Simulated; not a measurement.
# Breaking a chain at one bond: linear As chain

Runs of a linear As chain, by PBEsol; each point is a run of its own. Both spins are treated alike. The vertical scale is logarithmic.

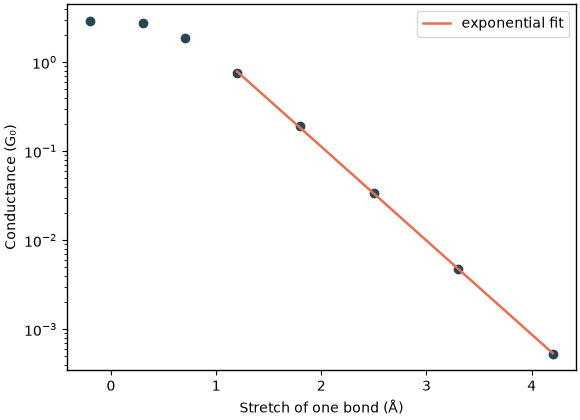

With the bond near its usual length the chain conducts 2.91 G₀; stretched by 4.2 Å it has 0.00053 G₀ left. Beyond 0.9 Å of stretch the conductance falls by a factor e for every 0.41 Å, which is a decay of β = 2.43 per Å. Single conductances are uncertain: the largest of the program's own error estimates, for steps of the potential in the leads, reaches 13 %, and others add to it.

Values given without a source come from calculations.

Wall times in the study that this comes from, which may hold more runs than are used here (SCF, transmission and DOS, PBEsol, As, 14 atoms, k-mesh 1×1×4, cutoff 420 eV): 8 runs, 27 to 37 s each, on 4 threads of Arm Neoverse V2, shared host.
